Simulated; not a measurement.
Single-point calculation of Cr$_{2}$F

System: Cr$_{2}$F (P4₂/mnm, 6 atoms in the cell).
Method: DFT PBE, scalar-relativistic, plane waves, PAW, spin-polarised.

The structure was made by swapping elements on the sites of another compound; it need not be a known phase. It belongs to a series of runs on one base structure; here: anti-rutile type (P4_2/mnm, No. 136). Figures and captions count atoms from 1; the log counts them from 0 in places.

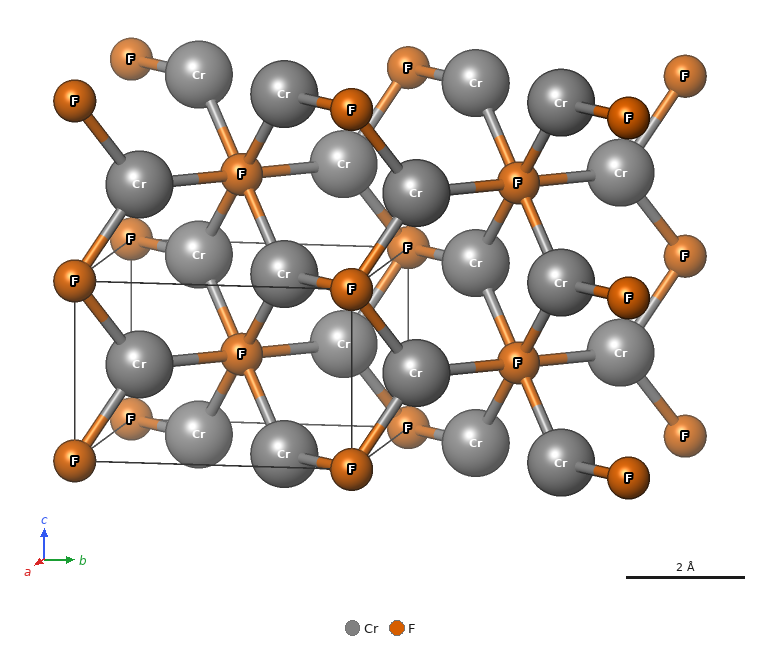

**Figure 1.** The structure (ball-and-stick view of the cell of the calculation, repeated 1 × 2 × 2, seen slightly off an axis). Near neighbours in the crystal (not all of them lie inside the picture): Cr has 3 F at 2.04 to 2.09 Å; F has 6 Cr at 2.04 to 2.09 Å.

Key numbers

| quantity | value |
| --- | --- |
| outcome | converged |
| space group (tolerance 0.01 Å) | P4₂/mnm (136) |
| electrons treated | 70 |
| free energy | −15118.7894 eV |
| Fermi energy | 14.602 eV |
| gap on the k-point mesh | none (metallic) |
| net moment of the cell | 10.49 μB |
| integrated absolute moment | 10.61 μB |
| pressure | 13.27 GPa |
| largest force (length of the vector) | 1.011 eV/Å |
| hardware | 1 thread of Intel Xeon @ 2.60GHz (Ice Lake), 24 GiB of memory available, shared host |
| wall time | 11 s |
| peak memory | 0.49 GiB |

Notes

The cell is under a pressure of 13.3 GPa at this level, so it is not at its equilibrium volume.

Input file
```yaml
crystal:
  lattice:
    - [4.8262445048, 0.0, 0.0]
    - [0.0, 4.8262445048, 0.0]
    - [0.0, 0.0, 3.1085889181]
  atoms:
    - { symbol: Cr, position: [0.306, 0.306, 0.0], spin: 3.0 }
    - { symbol: Cr, position: [0.194, 0.806, 0.5], spin: 3.0 }
    - { symbol: Cr, position: [0.694, 0.694, 0.0], spin: 3.0 }
    - { symbol: Cr, position: [0.806, 0.194, 0.5], spin: 3.0 }
    - { symbol: F, position: [0.0, 0.0, 0.0] }
    - { symbol: F, position: [0.5, 0.5, 0.5] }
basis:
  ecutwfc: 420
kpoints:
  mp_grid: { grid: [4, 4, 6] }
hamiltonian:
  xc: pbe
scf:
  occupations: { method: gaussian, width: 0.1 }
  lower_state_search: "off"
output:
  forces: true
  stress: true
  eigenvalues: true
  populations: true
magnetization:
  spin_polarized: true
```

Run as:
```bash
dft run input.yaml --threads 1 --pin off --max-ram 2560MiB --backend cpu --events-out ev --progress --plain --runs-dir out
```

Output
```
Engine: dft, x86_64-unknown-linux-gnu
Pseudopotentials: kind: paw
Pseudopotential: Cr, paw, valence charge 14, recommended cutoff 420 eV (normal), Cr.paw
Pseudopotential: F, paw, valence charge 7, recommended cutoff 420 eV (normal), F.paw
Functional definition: PBE
  parameter kappa = 0.804
  parameter beta = 0.06672455060314922
  exchange = pbe_x(kappa = kappa, mu = beta*pi^2/3)
  correlation = pbe_c(beta = beta)
Crystal: 6 atoms, lattice volume = 72.407 Å³
Basis set: ecut = 420 eV, 1431 PW (Γ), exchange–correlation on 72×72×48 points (8 copies of the dense FFT grid, shifted against one another)
Bands: 50, of which v1, the nominal top of the filled ones, is band 35 counted from 1 (34 counted from 0)
Symmetry: 16 space group operations
Space group: P42/mnm (ITA 136), of the structure as read, at distance tolerance 4.2e-5 Å
Magnetic group: BNS 136.495 (UNI 1155), of the structure as read, at distance tolerance 4.2e-5 Å
k-points: 24 of 96
Non-local potential: Cr, projectors of the file, l = 0: 3, l = 1: 2, l = 2: 3, l = 3: 1
Non-local potential: F, projectors of the file, l = 0: 2, l = 1: 2, l = 2: 1
PAW form: soft (Blöchl's): semilocal exchange-correlation on the pseudo side does not see the compensation charge
PAW one-centre angular grid: Cr, 590 points (default); XC on 64 Gauss nodes
PAW one-centre angular grid: F, 110 points (default); XC on 64 Gauss nodes
Initial density: superposition of atomic densities (chi_scale 0.1, normalization cell, long waves kept (reshape's long-wave potential 0.02 eV rms))
Starting moments: Σ|m| = 12 μB on 4 of 6 sites
Initial wavefunctions: pseudopotential atomic-orbital guess
Functional: x = pbe(κ = 0.804, μ = 0.2195149727645171), c = pbe(β = 0.06672455060314922)
SCF iter   1: F=—  HF=-15135.650982 eV  |F-HF|=—  |Δ(HF+E_count)|=         —  Δρ=2.05e-1 (↑2.05e-1 ↓1.77e-1)  dr2=1.01e2  dr2_m=3.57e-1  M=10.234 μB ∫|m|=10.756 μB  β_m=0.30  ethr=3.10e-3  ⟨swp⟩=5.6  Hψ=7503  notcnv=0
preconditioner: auto → Kerker (q_TF=auto, 2.713 Å⁻¹)  [metal: Δε(μ)=0.006 eV  Ē_g=7.990 eV  σ=0.100 eV  W_gap=0.03  n_scr=22 (ndim 8)  ℏωp=26.9 eV  f_vac=0.000  D(μ)=4.48/eV (n_scr^D=46)]
spin=Collinear: Kerker preconditioning applied to the charge; magnetization (m = ρ↑ − ρ↓) channel mixes plain (no charge-response kernel on spin).
SCF iter   2: F=—  HF=-15120.510752 eV  |F-HF|=—  |Δ(HF+E_count)|=    1.51e1  Δρ=4.57e-2 (↑4.57e-2 ↓3.90e-2)  dr2=7.66e0  dr2_m=1.25e-1  M=9.998 μB ∫|m|=10.027 μB  β_m=0.30  ethr=3.10e-3  ⟨swp⟩=4.2  Hψ=6081  notcnv=0  defer=174
Mixer restart at iter 2: flushing history
spin-set hold released at iteration 2 (the charge has settled, or the pull on large starting moments outlasts its swing): the magnetisation degrees of freedom join the quasi-Newton model from the next iteration; the mixer history was flushed
SCF iter   3: F=—  HF=-15119.726071 eV  |F-HF|=—  |Δ(HF+E_count)|=   7.85e-1  Δρ=2.90e-2 (↑2.90e-2 ↓2.86e-2)  dr2=3.92e0  dr2_m=4.23e-2  M=10.170 μB ∫|m|=10.209 μB  β_m=0.58  ethr=3.10e-3  ⟨swp⟩=2.6  Hψ=3858  notcnv=0  defer=156
SCF iter   4: F=—  HF=-15118.986531 eV  |F-HF|=—  |Δ(HF+E_count)|=   7.40e-1  Δρ=1.22e-2 (↑1.08e-2 ↓1.22e-2)  dr2=6.31e-1  dr2_m=9.20e-3  M=10.305 μB ∫|m|=10.400 μB  β_m=0.69  ethr=3.10e-3  ⟨swp⟩=2.0  Hψ=3716  notcnv=0  defer=151
SCF iter   5: F=—  HF=-15118.782889 eV  |F-HF|=—  |Δ(HF+E_count)|=   2.04e-1  Δρ=3.73e-3 (↑3.73e-3 ↓3.23e-3)  dr2=2.20e-2  dr2_m=2.08e-3  M=10.392 μB ∫|m|=10.525 μB  β_m=0.80  ethr=9.02e-4  ⟨swp⟩=2.2  Hψ=3483  notcnv=0  defer=151
SCF iter   6: F=—  HF=-15118.789258 eV  |F-HF|=—  |Δ(HF+E_count)|=   6.37e-3  Δρ=2.65e-3 (↑2.65e-3 ↓1.00e-3)  dr2=4.01e-3  dr2_m=1.10e-3  M=10.461 μB ∫|m|=10.591 μB  β_m=0.87  ethr=3.15e-5  ⟨swp⟩=2.5  Hψ=3498  notcnv=0  defer=144
SCF iter   7: F=—  HF=-15118.789688 eV  |F-HF|=—  |Δ(HF+E_count)|=   4.31e-4  Δρ=1.17e-3 (↑1.17e-3 ↓9.33e-4)  dr2=1.94e-3  dr2_m=4.91e-5  M=10.464 μB ∫|m|=10.592 μB  β_m=0.75  ethr=5.73e-6  ⟨swp⟩=2.0  Hψ=3739  notcnv=0  defer=144
SCF iter   8: F=—  HF=-15118.789395 eV  |F-HF|=—  |Δ(HF+E_count)|=   2.93e-4  Δρ=4.25e-4 (↑4.25e-4 ↓1.84e-4)  dr2=9.63e-5  dr2_m=3.78e-5  M=10.477 μB ∫|m|=10.605 μB  β_m=0.73  ethr=2.77e-6  ⟨swp⟩=2.0  Hψ=3175  notcnv=0  defer=144
SCF iter   9: F=—  HF=-15118.789393 eV  |F-HF|=—  |Δ(HF+E_count)|=   1.89e-6  Δρ=1.22e-4 (↑8.92e-5 ↓1.22e-4)  dr2=1.18e-5  dr2_m=4.08e-6  M=10.479 μB ∫|m|=10.607 μB  β_m=0.87  ethr=1.38e-7  ⟨swp⟩=2.4  Hψ=3439  notcnv=0  defer=144
SCF iter  10: F=—  HF=-15118.789400 eV  |F-HF|=—  |Δ(HF+E_count)|=   6.88e-6  Δρ=9.10e-5 (↑9.10e-5 ↓3.18e-5)  dr2=2.92e-6  dr2_m=2.03e-6  M=10.484 μB ∫|m|=10.612 μB  β_m=0.87  ethr=1.69e-8  ⟨swp⟩=2.0  Hψ=2886  notcnv=0  defer=144
SCF iter  11: F=—  HF=-15118.789400 eV  |F-HF|=—  |Δ(HF+E_count)|=   1.91e-7  Δρ=5.31e-5 (↑5.31e-5 ↓1.79e-5)  dr2=1.19e-6  dr2_m=6.75e-7  M=10.485 μB ∫|m|=10.613 μB  β_m=0.93  ethr=4.18e-9  ⟨swp⟩=2.2  Hψ=3095  notcnv=0  defer=144
SCF iter  12: F=—  HF=-15118.789400 eV  |F-HF|=—  |Δ(HF+E_count)|=   1.73e-8  Δρ=1.83e-5 (↑1.83e-5 ↓1.15e-5)  dr2=2.60e-7  dr2_m=6.41e-8  M=10.486 μB ∫|m|=10.614 μB  β_m=0.97  ethr=1.70e-9  ⟨swp⟩=2.6  Hψ=3556  notcnv=0  defer=144
SCF iter  13: F=-15118.789400 eV  HF=-15118.789400 eV  |F-HF|=1.30e-8  |Δ(HF+E_count)|=   3.90e-9  Δρ=6.36e-6 (↑6.36e-6 ↓3.40e-6)  dr2=1.53e-8  dr2_m=1.14e-8  M=10.486 μB ∫|m|=10.614 μB  ethr=1.43e-10  ⟨swp⟩=9.6  Hψ=8138  notcnv=0
SCF 1 converged in 13 iterations: F = -15118.789400 eV  dr2 = 1.53e-8
  greatest PAW one-centre occupation: 1.000 electrons in one spin orbital (limit 2), on the Cr atom at site 2 (counted from 0), in its partial waves of l = 0
```

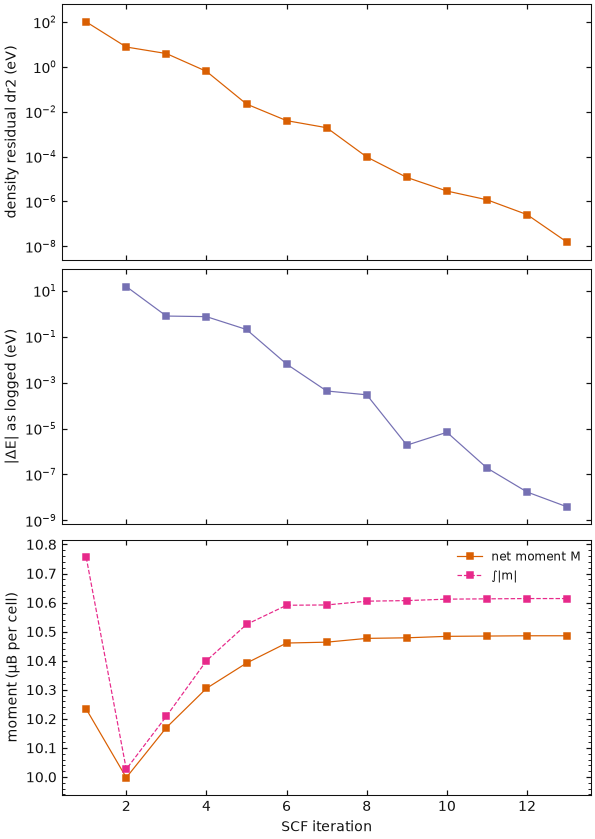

**Figure 2.** Convergence of the self-consistent field: density residual dr2, size of the energy change and magnetic moment against the SCF iteration. The residual falls at every step. The net moment goes from 10.2 to 10.5 μB per cell.

```
SCF converged after 13 iterations
Magnetization: 10.4861 μB (40.2431 up, 29.7569 down)
Absolute magnetization: 10.6140 μB (∫|ρ↑−ρ↓|, with the PAW one-centre terms)
Spin contamination: 0.1177 ħ² per cell (⟨S²⟩ above its minimum at these occupations)
Per-site moments (μB) at R_I (Å): [(2.1696018647055695, 0.8422594018592588), (2.1696018647055704, 0.8422594018592587), (2.169601864705569, 0.8422594018592587), (2.1696018647055704, 0.8422594018592587), (0.08166749062862036, 0.8422594018592587), (0.08166749062862018, 0.8422594018592587)]
Free energy (F): -15118.789400 eV
Harris-Foulkes:  -15118.789400 eV  (|F-HF|=1.30e-8)
Internal energy: -15118.737989 eV  (E = F + TS)
E sigma→0 (E₀):  -15118.763694 eV
Entropy (-TS):   -0.051412 eV (-8.569 meV/atom)
Fermi energy:    14.602213 eV
--- Per-component energies (eV) ---
  E_band       = -845.206927
  E_kinetic    = 1790.054048
  E_local      = -6912.690148  (includes V_loc(G=0)·N_el)
  E_nonlocal   = 484.800114
  E_hartree    = 2906.242286
  E_xc         = -711.312198
  E_vxc        = -907.991661  (∫ρ·V_xc dr)
  E_paw        = -5196.631897  (= ΣΔE_a)
  E_vpaw       = -1111.858397  (= ΣTr[D̂ρ^β])
  E_aug_tail   = 0.005182  (compensation charges beyond the density's cutoff)
  E_ewald      = -7479.205376
  E_smearing   = -0.051412  (= −TS)
  E_closure    = -0.000000  (closes the sum)
  Σ components = -15118.789400   (vs F -15118.789400, Δ=0.00e0)
--- Forces (eV/Å), atoms counted from 1 ---
  atom   1  Cr    -0.71511473    -0.71511473     0.00000000
  atom   2  Cr     0.71511473    -0.71511473     0.00000000
  atom   3  Cr     0.71511473     0.71511473     0.00000000
  atom   4  Cr    -0.71511473     0.71511473     0.00000000
  atom   5  F      0.00000000    -0.00000000     0.00000000
  atom   6  F      0.00000000     0.00000000     0.00000000
  max |Σ_I F_I| component: 4.44e-16 eV/Å
--- Stress (GPa, compression-positive) ---
       11.455553       0.000000       0.000000
        0.000000      11.455553       0.000000
        0.000000       0.000000      16.906862
  P = ⅓ Tr σ = 13.2727 GPa (132.727 kbar)
--- Band table (eV; the first three rows and the last of 48) ---
  k-point 0 ↑: bands = ["-58.1502", "-58.1035", "-58.1035", "-58.1023", "-29.9167", "-29.6702", "-29.6138", "-29.6138", "-29.5263", "-29.4442", "-29.4442", "-29.4427", "-29.4167", "-29.3398", "-29.3398", "-29.2733", "-13.9228", "-13.6057", "3.8522", "3.8522", "3.9371", "4.4669", "4.4669", "4.5562", "9.3187", "11.2308", "12.3209", "12.5338", "12.5338", "12.8371", "12.9845", "13.0388", "13.0388", "13.0926", "13.2585", "13.9103", "14.1601", "14.1601", "14.6787", "14.6787", "14.8409", "14.8809", "14.8809", "14.9125", "15.0097", "15.8998", "19.3383", "19.5418", "19.5418", "23.6260"]
  k-point 1 ↑: bands = ["-58.1456", "-58.1041", "-58.1021", "-58.1021", "-29.8971", "-29.6815", "-29.6065", "-29.6065", "-29.5398", "-29.4630", "-29.4630", "-29.4474", "-29.4299", "-29.3430", "-29.3430", "-29.2832", "-13.8784", "-13.6067", "3.7588", "3.9737", "3.9737", "4.3679", "4.4853", "4.4853", "9.8065", "11.4086", "12.0264", "12.0264", "12.5501", "12.5698", "12.6063", "13.3248", "13.3451", "13.5143", "13.5143", "13.9963", "13.9963", "14.1066", "14.6357", "14.8159", "14.8175", "14.8479", "14.8479", "14.9081", "14.9081", "16.6445", "19.8554", "19.8554", "20.3220", "22.5610"]
  k-point 2 ↑: bands = ["-58.1340", "-58.1101", "-58.0995", "-58.0995", "-29.8454", "-29.7179", "-29.5911", "-29.5911", "-29.5620", "-29.5120", "-29.4999", "-29.4999", "-29.3961", "-29.3506", "-29.3506", "-29.3114", "-13.7767", "-13.6232", "3.5289", "3.9459", "4.2022", "4.2022", "4.5259", "4.5259", "10.8359", "11.6631", "11.6631", "11.7223", "12.1234", "12.1680", "13.0860", "13.2886", "13.6373", "13.6373", "13.7375", "14.1292", "14.1292", "14.1954", "14.3689", "14.5744", "14.8602", "14.8602", "14.9805", "14.9805", "15.2512", "18.4148", "19.2885", "20.6982", "20.6982", "22.2815"]
  k-point 23 ↓: bands = ["-55.4759", "-55.4759", "-55.4540", "-55.4540", "-27.3112", "-27.3112", "-27.0625", "-27.0625", "-26.9552", "-26.9552", "-26.9338", "-26.9338", "-26.6704", "-26.6704", "-26.6682", "-26.6682", "-13.5065", "-13.5065", "3.9421", "3.9421", "4.5739", "4.5739", "4.7855", "4.7855", "13.1524", "13.1524", "13.2649", "13.2649", "14.3696", "14.3696", "14.5033", "14.5033", "15.6616", "15.6616", "15.8498", "15.8498", "16.8948", "16.8948", "17.0172", "17.0172", "17.4482", "17.4482", "17.5087", "17.5087", "18.7594", "18.7594", "19.5613", "19.5613", "21.6879", "21.6879"]
--- Löwdin populations: 6 sites ---
  site symbol       q [e]    m [muB]
     0     Cr     13.6758     2.5940
     1     Cr     13.6758     2.5940
     2     Cr     13.6758     2.5940
     3     Cr     13.6758     2.5940
     4      F      7.4018     0.0988
     5      F      7.4018     0.0988
  spilling = 0.007047 (of n_electrons = 70.000000)
```

File populations.tsv
```
# site	symbol	l	j	q_up	q_dn
# orbitals = lowdin
# n_electrons = 70.000000
# spilling = 0.007047
0	Cr	0_3S	-	0.996150	0.995669
0	Cr	0_4S	-	0.293766	0.328401
0	Cr	1_3P	-	2.997240	2.995657
0	Cr	2_3D	-	3.847713	1.221180
1	Cr	0_3S	-	0.996150	0.995669
1	Cr	0_4S	-	0.293766	0.328401
1	Cr	1_3P	-	2.997240	2.995657
1	Cr	2_3D	-	3.847713	1.221180
2	Cr	0_3S	-	0.996150	0.995669
2	Cr	0_4S	-	0.293766	0.328401
2	Cr	1_3P	-	2.997240	2.995657
2	Cr	2_3D	-	3.847713	1.221180
3	Cr	0_3S	-	0.996150	0.995669
3	Cr	0_4S	-	0.293766	0.328401
3	Cr	1_3P	-	2.997240	2.995657
3	Cr	2_3D	-	3.847713	1.221180
4	F	0_2S	-	0.964218	0.918545
4	F	1_2P	-	2.786106	2.732946
5	F	0_2S	-	0.964218	0.918545
5	F	1_2P	-	2.786106	2.732946
```

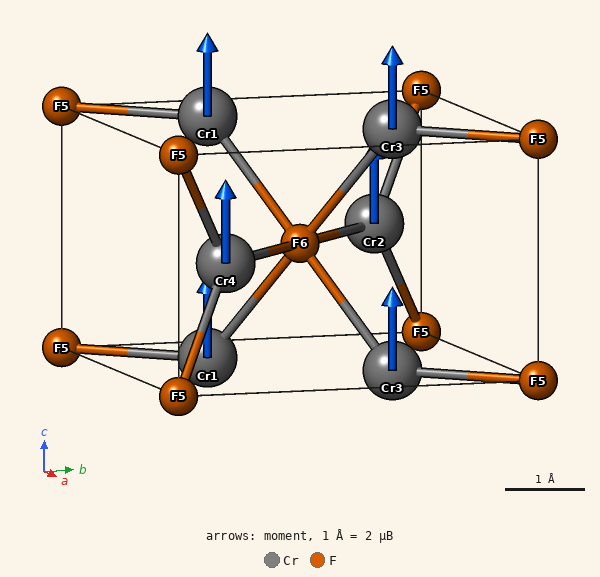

**Figure 3.** Magnetic moments of the sites as blue arrows (ball-and-stick view of the cell of the calculation, seen slightly off an axis; atoms are numbered from 1 in the order of the input); small moments hardly show. The run is collinear, so the axis drawn is arbitrary. Site moments: all 4 Cr atoms (2.17 μB); F5, F6 (0.08 μB). They are counted near the atoms and needn't add up to the moment of the cell.

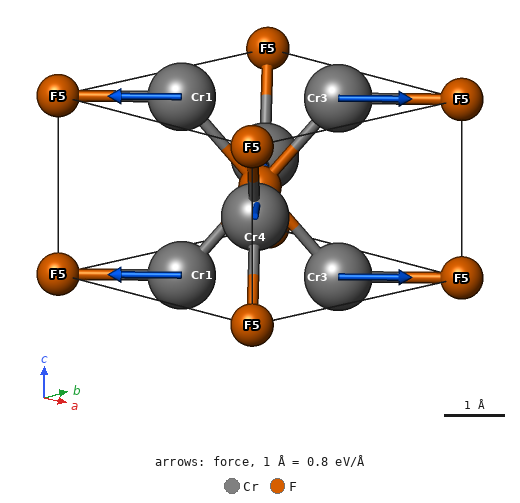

**Figure 4.** Forces on the atoms as blue arrows (ball-and-stick view of the cell of the calculation, seen at an oblique angle; atoms are numbered from 1 in the order of the input). The largest act on all 4 Cr atoms (1.01 eV/Å). The geometry is not a stationary point of this energy.
